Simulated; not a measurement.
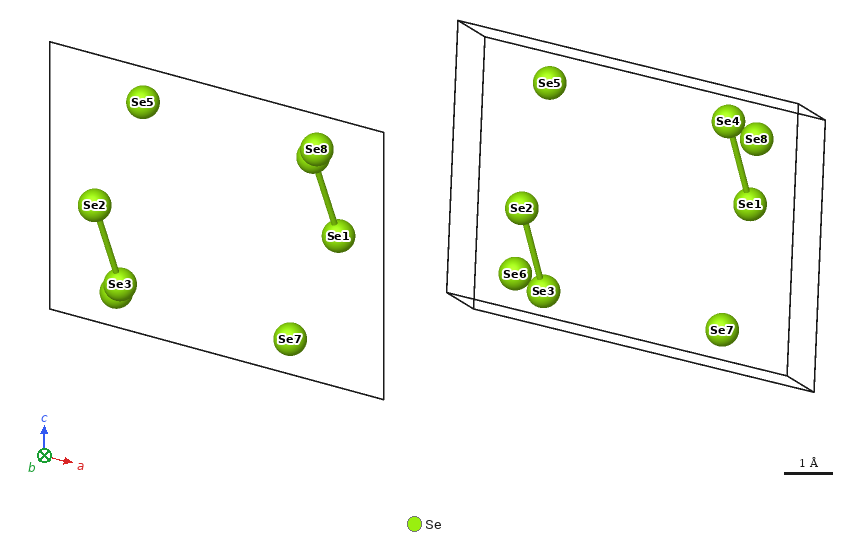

Two geometries of solid Se (built on the O_12 type), drawn at one scale. One is the start of a relaxation, the other its converged end. The picture is a ball-and-stick view of the cell of the calculation, seen along the b axis.

Theory: DFT PBE, scalar-relativistic, plane waves, PAW. Set-up: plane-wave cutoff 420 eV; k-point mesh 4 × 4 × 6; occupations gaussian; smearing width 0.02 eV; no spin polarisation; cell and atoms relaxed; force threshold 0.01 eV/Å; at most 80 steps.

Which one is relaxed?

The right one is the relaxed one. Case: O type (C2/m, No. 12). After 8 accepted moves (11 points after the start) the energy has fallen by 1.4 meV per atom. Largest force component: 0.034 eV/Å at the start, 0.004 eV/Å at the end. The pressure goes from −0.04 to 0.00 GPa. The line search rejected the trial steps at points 1, 8 of the run. The SCF was repeated once at an unchanged geometry on a basis and grid sized afresh for the cell, which shifted the energy by 0.1 meV per atom at most. The largest moves relative to the cell, 0.31 Å, are those of Se3 and Se4. Se4 goes roughly along [−1 −1 3]. The drawn cell changes as follows: a = b 7.660 → 7.561 Å (−1.3 %), c 5.950 → 5.959 Å (+0.2 %), α 110.3° → 104.9°, β 110.3° → 104.9°, γ 70.7° → 80.3°; the volume changes by +6.0 %. The space group stays C2/m (No. 12).

Timing: the PBE cell relaxation behind this (8 atoms in its input) took 10 min on one thread (processor not recorded). The program was a development build.
